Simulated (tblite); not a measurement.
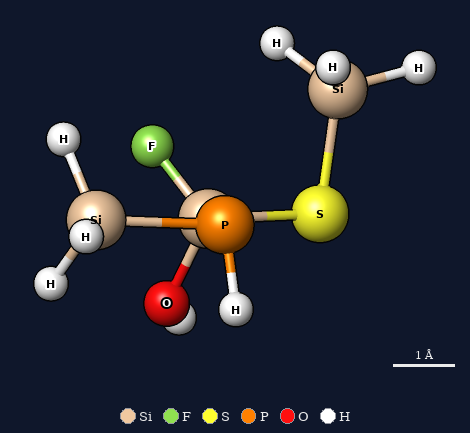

The structure as given in the input (ball-and-stick view, seen at a tilt). Bond lengths as drawn: F–Si 1.58 Å, H–O 0.97 Å, H–P 1.42 Å, H–Si 1.47 to 1.50 Å, O–Si 1.65 Å, P–Si 2.16 to 2.19 Å and S–Si 2.11 to 2.12 Å.

Geometry relaxation, with input and output: Si3PH8SOF (part 1 of 2)

Si3PH8SOF, SMILES O[Si](F)(P[SiH3])S[SiH3], computed with GFN2-xTB geometry optimisation, gas phase (tblite 0.8.0).

### Input file
```
{"job": {"kind": "relax", "xc": "GFN2-xTB", "basis": "xTB"}, "charge": 0, "multiplicity": 1}
Si     0.017291     0.460702    -0.581217
F      0.495696     1.405994     0.590013
S      1.649197    -0.073862    -1.821545
Si     2.981780    -0.488474    -0.240701
P     -1.033754    -1.289162     0.133133
Si    -2.430664    -0.170295     1.394475
O     -0.985378     1.319357    -1.571971
H      3.321565     0.768590     0.474577
H      4.232444    -1.048252    -0.812601
H      2.409704    -1.474417     0.683882
H     -1.878090    -1.482371    -0.995514
H     -1.708264     0.431189     2.539040
H     -3.465368    -1.101468     1.877019
H     -3.119205     0.901124     0.600501
H     -0.531616     1.848329    -2.245871
```

The first line tells a small driver script what to run in tblite; the rest is the geometry in Å.

Run on 1 CPU thread, shared host.

Run as:
```bash
OMP_NUM_THREADS=1 python <driver script> task.json out
```

### Log
```
step      E/eV     max force
  0    -652.77954    2.231
  1    -652.92754    0.842
  2    -652.97043    0.427
  3    -652.98823    0.406
  4    -653.00947    0.340
  5    -653.02504    0.308
  6    -653.03566    0.277
  7    -653.04120    0.218
  8    -653.04453    0.119
  9    -653.04676    0.138
 10    -653.04912    0.157
 11    -653.05207    0.189
 12    -653.05572    0.183
 13    -653.05904    0.150
 14    -653.06123    0.101
 15    -653.06253    0.119
 16    -653.06373    0.140
 17    -653.06537    0.127
 18    -653.06683    0.107
 19    -653.06760    0.062
 20    -653.06801    0.060
 21    -653.06852    0.073
 22    -653.06940    0.091
 23    -653.07052    0.101
 24    -653.07138    0.069
 25    -653.07181    0.055
 26    -653.07209    0.048
 27    -653.07252    0.064
 28    -653.07322    0.081
 29    -653.07398    0.080
 30    -653.07443    0.051
 31    -653.07464    0.032
 32    -653.07484    0.038
 33    -653.07513    0.050
 34    -653.07552    0.072
 35    -653.07593    0.070
 36    -653.07627    0.043
 37    -653.07654    0.044
 38    -653.07683    0.045
 39    -653.07712    0.051
 40    -653.07742    0.053
 41    -653.07781    0.054
 42    -653.07835    0.059
 43    -653.07892    0.062
 44    -653.07932    0.044
 45    -653.07957    0.044
 46    -653.07983    0.053
 47    -653.08028    0.060
 48    -653.08097    0.071
 49    -653.08168    0.059
 50    -653.08213    0.045
 51    -653.08237    0.037
 52    -653.08261    0.041
 53    -653.08299    0.059
 54    -653.08360    0.091
 55    -653.08443    0.108
 56    -653.08524    0.091
 57    -653.08580    0.053
 58    -653.08619    0.054
 59    -653.08661    0.067
 60    -653.08710    0.059
 61    -653.08755    0.058
 62    -653.08793    0.048
 63    -653.08826    0.043
 64    -653.08856    0.054
 65    -653.08884    0.051
 66    -653.08908    0.042
 67    -653.08926    0.031
 68    -653.08940    0.029
 69    -653.08957    0.028
 70    -653.08976    0.031
 71    -653.08997    0.022
 72    -653.09017    0.032
 73    -653.09034    0.031
 74    -653.09047    0.028
 75    -653.09053    0.027
 76    -653.09067    0.033
 77    -653.09081    0.041
 78    -653.09104    0.055
 79    -653.09133    0.066
 80    -653.09166    0.054
 81    -653.09190    0.041
 82    -653.09209    0.033
 83    -653.09227    0.038
 84    -653.09246    0.035
 85    -653.09265    0.034
 86    -653.09284    0.042
 87    -653.09309    0.050
 88    -653.09347    0.077
 89    -653.09397    0.109
 90    -653.09369    0.106
 91    -653.09498    0.058
 92    -653.09538    0.048
 93    -653.09590    0.061
 94    -653.09604    0.059
 95    -653.09632    0.045
 96    -653.09663    0.054
 97    -653.09691    0.053
 98    -653.09728    0.046
 99    -653.09763    0.049
100    -653.09800    0.050
101    -653.09842    0.051
102    -653.09884    0.048
103    -653.09915    0.038
104    -653.09936    0.032
105    -653.09948    0.025
106    -653.09957    0.026
107    -653.09968    0.022
108    -653.09980    0.030
109    -653.09994    0.030
110    -653.10004    0.025
111    -653.10012    0.024
112    -653.10018    0.022
113    -653.10023    0.015
114    -653.10027    0.013
115    -653.10031    0.015
116    -653.10036    0.022
117    -653.10042    0.024
118    -653.10049    0.018
119    -653.10058    0.020
120    -653.10067    0.022
121    -653.10077    0.032
122    -653.10087    0.028
123    -653.10098    0.023
124    -653.10109    0.020
125    -653.10119    0.035
126    -653.10129    0.037
127    -653.10137    0.023
128    -653.10143    0.018
129    -653.10149    0.019
130    -653.10156    0.031
131    -653.10165    0.036
132    -653.10176    0.028
133    -653.10183    0.019
134    -653.10188    0.014
135    -653.10191    0.021
136    -653.10196    0.018
137    -653.10203    0.023
138    -653.10211    0.026
139    -653.10218    0.024
140    -653.10226    0.022
141    -653.10237    0.029
142    -653.10252    0.031
143    -653.10266    0.026
144    -653.10276    0.016
145    -653.10282    0.021
146    -653.10288    0.030
147    -653.10294    0.034
148    -653.10302    0.027
149    -653.10308    0.015
150    -653.10312    0.018
151    -653.10317    0.024
152    -653.10324    0.028
153    -653.10333    0.026
154    -653.10343    0.032
155    -653.10354    0.034
156    -653.10366    0.043
157    -653.10382    0.049
158    -653.10399    0.045
159    -653.10417    0.029
160    -653.10430    0.032
161    -653.10441    0.040
162    -653.10453    0.040
163    -653.10466    0.039
164    -653.10475    0.032
165    -653.10481    0.024
166    -653.10485    0.017
167    -653.10488    0.015
168    -653.10490    0.012
169    -653.10491    0.011
170    -653.10493    0.010
171    -653.10495    0.010
172    -653.10497    0.012
173    -653.10500    0.016
174    -653.10502    0.013
175    -653.10503    0.009
176    -653.10504    0.007
```

### Trajectory as extended XYZ (Å, eV, eV/Å), 27 frames, from step=0 to step=176
```
15
Properties=species:S:1:pos:R:3:forces:R:3 step=0 energy=-652.77954
Si    0.0173    0.4607   -0.5812   -1.1040   0.3520  -1.9060
F     0.4957    1.4060    0.5900    0.3350   0.6320   0.7370
S     1.6492   -0.0739   -1.8215    0.2410   0.0830  -0.4310
Si    2.9818   -0.4885   -0.2407    1.3310  -0.2150   0.7780
P    -1.0338   -1.2892    0.1331   -0.3880  -1.3200  -0.2370
Si   -2.4307   -0.1703    1.3945   -0.9330   0.8040   0.2910
O    -0.9854    1.3194   -1.5720    0.9760  -0.0020   0.2780
H     3.3216    0.7686    0.4746   -0.2210  -0.3670  -0.2670
H     4.2324   -1.0483   -0.8126   -0.5700   0.2400  -0.0050
H     2.4097   -1.4744    0.6839   -0.0830   0.1660  -0.1480
H    -1.8781   -1.4824   -0.9955    0.5130   0.2790   0.6040
H    -1.7083    0.4312    2.5390   -0.1060  -0.1620  -0.2900
H    -3.4654   -1.1015    1.8770    0.1850   0.0440  -0.0590
H    -3.1192    0.9011    0.6005    0.2630  -0.3490   0.3680
H    -0.5316    1.8483   -2.2459   -0.4370  -0.1850   0.2880
15
Properties=species:S:1:pos:R:3:forces:R:3 step=7 energy=-653.04120
Si   -0.0057    0.4275   -0.6537    0.0320   0.0120  -0.1400
F     0.4840    1.3904    0.5570    0.0020  -0.0680  -0.0150
S     1.7356   -0.0593   -1.8064   -0.0980   0.0640  -0.0420
Si    3.0596   -0.5109   -0.1845    0.0760   0.0050   0.0290
P    -1.0529   -1.3476    0.1791    0.0840   0.1430  -0.1420
Si   -2.4837   -0.1503    1.4022   -0.0630   0.0450   0.0060
O    -0.9650    1.3634   -1.5592    0.0730  -0.0770  -0.0150
H     3.3063    0.7656    0.4698    0.0650  -0.0340   0.0730
H     4.2261   -1.0471   -0.8622    0.0020  -0.0040  -0.0030
H     2.3832   -1.4673    0.6805    0.0160  -0.0140   0.0240
H    -1.8479   -1.4516   -0.9484   -0.0120  -0.0720   0.1010
H    -1.7162    0.4163    2.5085   -0.0110   0.0040   0.0200
H    -3.4705   -1.1129    1.8854   -0.0560  -0.0130   0.0200
H    -3.1200    0.9097    0.6216   -0.0370   0.0010   0.0330
H    -0.5777    1.8809   -2.2665   -0.0750   0.0070   0.0500
15
Properties=species:S:1:pos:R:3:forces:R:3 step=14 energy=-653.06123
Si    0.0154    0.4303   -0.7068   -0.0940  -0.0290   0.0240
F     0.4910    1.3495    0.5423    0.0280   0.0370  -0.0580
S     1.7772   -0.0344   -1.8242   -0.0160   0.0460   0.0690
Si    3.0822   -0.5118   -0.1759   -0.0260   0.0190  -0.0680
P    -1.0379   -1.3065    0.1815   -0.0480  -0.0440   0.0290
Si   -2.5065   -0.1443    1.4068    0.0540  -0.0010  -0.0420
O    -0.9768    1.3488   -1.5887    0.0720  -0.0270  -0.0240
H     3.3489    0.7412    0.5150    0.0460  -0.0070   0.0200
H     4.2316   -1.0513   -0.8777    0.0410  -0.0150   0.0150
H     2.3963   -1.4658    0.6839   -0.0020  -0.0280  -0.0090
H    -1.8628   -1.4907   -0.9075    0.0200  -0.0230  -0.0040
H    -1.7332    0.4137    2.5116   -0.0150   0.0270   0.0580
H    -3.4923   -1.1132    1.8886    0.0100   0.0010  -0.0260
H    -3.1541    0.9208    0.6437   -0.0420   0.0090   0.0100
H    -0.6235    1.9205   -2.2694   -0.0280   0.0350   0.0070
15
Properties=species:S:1:pos:R:3:forces:R:3 step=21 energy=-653.06852
Si    0.0056    0.4223   -0.7174   -0.0310   0.0260  -0.0090
F     0.5000    1.3519    0.5164   -0.0340   0.0460  -0.0050
S     1.7843   -0.0070   -1.8172    0.0670  -0.0240   0.0190
Si    3.0935   -0.5112   -0.1799   -0.0180   0.0040  -0.0390
P    -1.0415   -1.3098    0.1914   -0.0220   0.0340   0.0200
Si   -2.5085   -0.1341    1.4083    0.0210  -0.0250  -0.0330
O    -0.9783    1.3331   -1.6148   -0.0280  -0.0220   0.0070
H     3.3863    0.7205    0.5381    0.0200   0.0130   0.0030
H     4.2443   -1.0564   -0.8759    0.0200  -0.0090  -0.0130
H     2.4054   -1.4711    0.6716   -0.0180  -0.0300  -0.0120
H    -1.8648   -1.5194   -0.8951    0.0130  -0.0020   0.0050
H    -1.7525    0.4209    2.5279   -0.0060   0.0200   0.0150
H    -3.4925   -1.1098    1.8763   -0.0120  -0.0240   0.0020
H    -3.1810    0.9261    0.6589    0.0050   0.0140  -0.0070
H    -0.6451    1.9508   -2.2655    0.0230  -0.0210   0.0460
15
Properties=species:S:1:pos:R:3:forces:R:3 step=28 energy=-653.07322
Si    0.0013    0.4234   -0.7207    0.0660   0.0100   0.0080
F     0.4743    1.3941    0.4906   -0.0120   0.0120   0.0100
S     1.7991    0.0078   -1.8080   -0.0520   0.0180  -0.0170
Si    3.1072   -0.5175   -0.1850    0.0350  -0.0350   0.0530
P    -1.0403   -1.3001    0.2057    0.0680  -0.0340   0.0280
Si   -2.5159   -0.1303    1.4067   -0.0440   0.0140   0.0590
O    -0.9929    1.3041   -1.6334   -0.0240  -0.0030  -0.0250
H     3.4233    0.7019    0.5491   -0.0170  -0.0270  -0.0110
H     4.2602   -1.0634   -0.8810   -0.0180   0.0030  -0.0080
H     2.4054   -1.4900    0.6453    0.0180   0.0160  -0.0170
H    -1.8544   -1.5360   -0.8805   -0.0070   0.0130  -0.0170
H    -1.7784    0.4343    2.5375   -0.0140  -0.0150  -0.0250
H    -3.4944   -1.1198    1.8648    0.0080   0.0130  -0.0100
H    -3.1909    0.9345    0.6655    0.0020  -0.0010  -0.0190
H    -0.6482    1.9642   -2.2336   -0.0080   0.0150  -0.0100
15
Properties=species:S:1:pos:R:3:forces:R:3 step=35 energy=-653.07593
Si    0.0058    0.4359   -0.7153   -0.0120  -0.0150   0.0060
F     0.4514    1.4352    0.4838    0.0010   0.0090  -0.0140
S     1.8034    0.0231   -1.7990    0.0070   0.0080  -0.0040
Si    3.1186   -0.5334   -0.1881   -0.0130   0.0110  -0.0080
P    -1.0177   -1.2938    0.2278   -0.0420   0.0550  -0.0070
Si   -2.5251   -0.1294    1.4085    0.0190  -0.0010  -0.0190
O    -0.9989    1.2767   -1.6564    0.0210   0.0300   0.0170
H     3.4347    0.6784    0.5564    0.0010  -0.0110   0.0070
H     4.2655   -1.0724   -0.8987   -0.0140  -0.0020  -0.0030
H     2.4109   -1.5076    0.6310    0.0070  -0.0200   0.0090
H    -1.8312   -1.5314   -0.8618    0.0330  -0.0090   0.0200
H    -1.7988    0.4397    2.5434   -0.0210  -0.0030  -0.0070
H    -3.5030   -1.1247    1.8555    0.0120   0.0200  -0.0120
H    -3.1949    0.9329    0.6531    0.0250  -0.0450   0.0120
H    -0.6653    1.9777   -2.2168   -0.0250  -0.0270   0.0030
15
Properties=species:S:1:pos:R:3:forces:R:3 step=42 energy=-653.07835
Si    0.0093    0.4553   -0.7124   -0.0340  -0.0050   0.0240
F     0.4369    1.4846    0.4663    0.0220   0.0190   0.0190
S     1.8098    0.0489   -1.7884    0.0260  -0.0130  -0.0120
Si    3.1232   -0.5524   -0.1904   -0.0240   0.0240  -0.0330
P    -0.9927   -1.2713    0.2558    0.0090  -0.0150  -0.0370
Si   -2.5272   -0.1262    1.4117    0.0120  -0.0020  -0.0540
O    -1.0126    1.2648   -1.6616    0.0030   0.0050   0.0250
H     3.4465    0.6439    0.5744    0.0110   0.0000   0.0160
H     4.2582   -1.0847   -0.9241    0.0040   0.0010   0.0010
H     2.4261   -1.5412    0.6187   -0.0190  -0.0240   0.0040
H    -1.7875   -1.5381   -0.8409    0.0210  -0.0110   0.0410
H    -1.8319    0.4493    2.5589    0.0060   0.0240   0.0240
H    -3.5096   -1.1211    1.8354   -0.0240  -0.0480   0.0220
H    -3.1942    0.9129    0.6308   -0.0040   0.0420  -0.0130
H    -0.6989    1.9821   -2.2110   -0.0080   0.0030  -0.0290
15
Properties=species:S:1:pos:R:3:forces:R:3 step=49 energy=-653.08168
Si    0.0112    0.4899   -0.6959    0.0470   0.0060  -0.0100
F     0.4451    1.5436    0.4598   -0.0070  -0.0270  -0.0030
S     1.8074    0.0744   -1.7829   -0.0080   0.0040   0.0400
Si    3.1168   -0.5701   -0.1972   -0.0030  -0.0230  -0.0030
P    -0.9488   -1.2503    0.2888    0.0150   0.0050   0.0530
Si   -2.5319   -0.1271    1.3971   -0.0220   0.0170   0.0520
O    -1.0323    1.2724   -1.6437   -0.0150  -0.0070   0.0150
H     3.4592    0.5988    0.6043   -0.0170  -0.0190  -0.0180
H     4.2451   -1.0934   -0.9504   -0.0110   0.0170   0.0120
H     2.4296   -1.5857    0.5939   -0.0090   0.0390  -0.0430
H    -1.7276   -1.5622   -0.8037    0.0000  -0.0140  -0.0300
H    -1.8809    0.4677    2.5641    0.0040   0.0010  -0.0160
H    -3.5091   -1.1347    1.8180    0.0200   0.0110  -0.0340
H    -3.1835    0.9117    0.6000   -0.0140  -0.0080  -0.0060
H    -0.7449    1.9719   -2.2291    0.0180   0.0000  -0.0090
15
Properties=species:S:1:pos:R:3:forces:R:3 step=56 energy=-653.08524
Si    0.0203    0.5299   -0.6700    0.0050   0.0070  -0.0170
F     0.4458    1.6118    0.4597   -0.0010  -0.0060   0.0150
S     1.8091    0.1188   -1.7655   -0.0240   0.0370  -0.0800
Si    3.1128   -0.6017   -0.2165    0.0060   0.0080   0.0260
P    -0.8931   -1.2053    0.3612   -0.0050  -0.0310   0.0070
Si   -2.5478   -0.1114    1.3922    0.0190  -0.0210  -0.0060
O    -1.0530    1.2692   -1.6201    0.0110   0.0100  -0.0050
H     3.4673    0.5242    0.6347    0.0000   0.0350   0.0170
H     4.2389   -1.0963   -0.9870    0.0200  -0.0150  -0.0200
H     2.4031   -1.6313    0.5264   -0.0240  -0.0400   0.0070
H    -1.6214   -1.6001   -0.7429    0.0150   0.0100   0.0310
H    -1.9397    0.5048    2.5717   -0.0310  -0.0060  -0.0120
H    -3.5047   -1.1574    1.7646    0.0080   0.0460   0.0000
H    -3.1891    0.9035    0.5573   -0.0230  -0.0090   0.0110
H    -0.7932    1.9482   -2.2426    0.0240  -0.0270   0.0240
15
Properties=species:S:1:pos:R:3:forces:R:3 step=63 energy=-653.08826
Si    0.0316    0.5439   -0.6523   -0.0180   0.0100  -0.0020
F     0.4562    1.6229    0.4808    0.0120  -0.0070  -0.0060
S     1.8043    0.1476   -1.7784    0.0150   0.0080   0.0110
Si    3.0977   -0.6103   -0.2309    0.0020   0.0270   0.0050
P    -0.8557   -1.1911    0.4038   -0.0260   0.0090  -0.0330
Si   -2.5469   -0.1033    1.3812    0.0040  -0.0220   0.0010
O    -1.0562    1.2797   -1.5898    0.0280  -0.0120   0.0060
H     3.4495    0.5021    0.6441   -0.0170  -0.0160  -0.0160
H     4.2308   -1.0931   -1.0021   -0.0130  -0.0040  -0.0010
H     2.3704   -1.6531    0.4816    0.0170   0.0030  -0.0170
H    -1.5602   -1.6169   -0.7046    0.0100  -0.0090   0.0360
H    -1.9724    0.5254    2.5696   -0.0200   0.0070   0.0010
H    -3.5008   -1.1546    1.7376   -0.0110   0.0000   0.0210
H    -3.2029    0.8935    0.5369    0.0080   0.0060  -0.0130
H    -0.7901    1.9142   -2.2544    0.0100   0.0030   0.0090
15
Properties=species:S:1:pos:R:3:forces:R:3 step=70 energy=-653.08976
Si    0.0442    0.5799   -0.6285   -0.0200  -0.0110   0.0070
F     0.4554    1.6889    0.4789    0.0080  -0.0040   0.0030
S     1.8136    0.2060   -1.7663    0.0000  -0.0040  -0.0120
Si    3.0933   -0.6348   -0.2530    0.0040   0.0130  -0.0110
P    -0.8023   -1.1447    0.4769    0.0250  -0.0010   0.0180
Si   -2.5616   -0.0969    1.3701   -0.0250   0.0010  -0.0090
O    -1.0667    1.2689   -1.5730    0.0070   0.0080  -0.0050
H     3.4472    0.4338    0.6715    0.0030   0.0000   0.0040
H     4.2181   -1.1017   -1.0446    0.0120   0.0070  -0.0060
H     2.3558   -1.7052    0.4023    0.0020  -0.0140   0.0060
H    -1.4542   -1.6550   -0.6250   -0.0190  -0.0070  -0.0090
H    -2.0569    0.5610    2.5728    0.0010   0.0120   0.0200
H    -3.5056   -1.1643    1.7032   -0.0070  -0.0110   0.0140
H    -3.2056    0.8769    0.4910    0.0000   0.0020  -0.0220
H    -0.8194    1.8942   -2.2531    0.0100   0.0100   0.0010
```

The GFN2-xTB geometry optimisation behind this (15 atoms in its input) took 9.7 s of wall time on one thread of Arm Neoverse V1. The machine was shared with other jobs.
